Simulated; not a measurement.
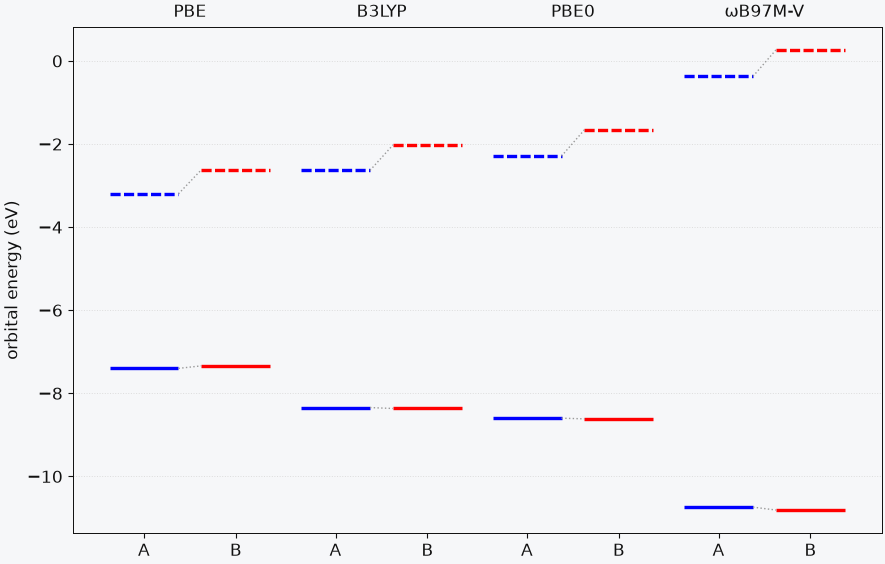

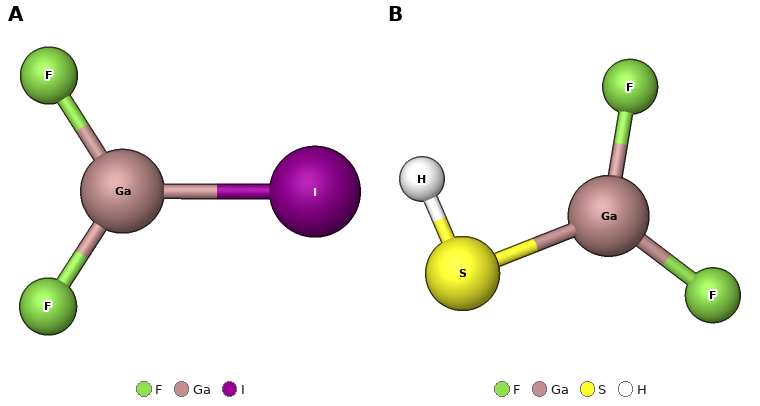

One change: A, GaIF₂ (SMILES [F][Ga]([F])[I]), becomes B, GaHSF₂ (SMILES [F][Ga]([F])[SH]). I on Ga is replaced by SH. HOMO (solid) and LUMO (dashed) computed in def2-TZVPP at PBE0-D4/def2-TZVP geometries, both minima by their frequencies, gas phase. Empty levels above zero depend strongly on the basis.

**What does the change do to HOMO and LUMO?**

PBE: the HOMO rises by 0.06 eV, the LUMO rises by 0.58 eV, and the separation goes from 4.20 to 4.72 eV. B3LYP: the HOMO falls by 0.02 eV, the LUMO rises by 0.61 eV, and the separation goes from 5.71 to 6.34 eV. PBE0: the HOMO falls by 0.02 eV, the LUMO rises by 0.64 eV, and the separation goes from 6.31 to 6.96 eV. ωB97M-V: the HOMO falls by 0.07 eV, the LUMO rises by 0.64 eV, and the separation goes from 10.37 to 11.08 eV.

**Do the functionals agree on the effect?**

They agree on the larger shifts, and differ in sign only where the shift is under 0.1 eV; the HOMO shift lies between −0.07 and 0.06 eV and the LUMO shift between 0.58 and 0.64 eV, while the separations themselves differ by up to 6.4 eV between functionals.

Known limits of this run: core potentials past krypton; spin-orbit coupling is left out, and with I it can shift these values.
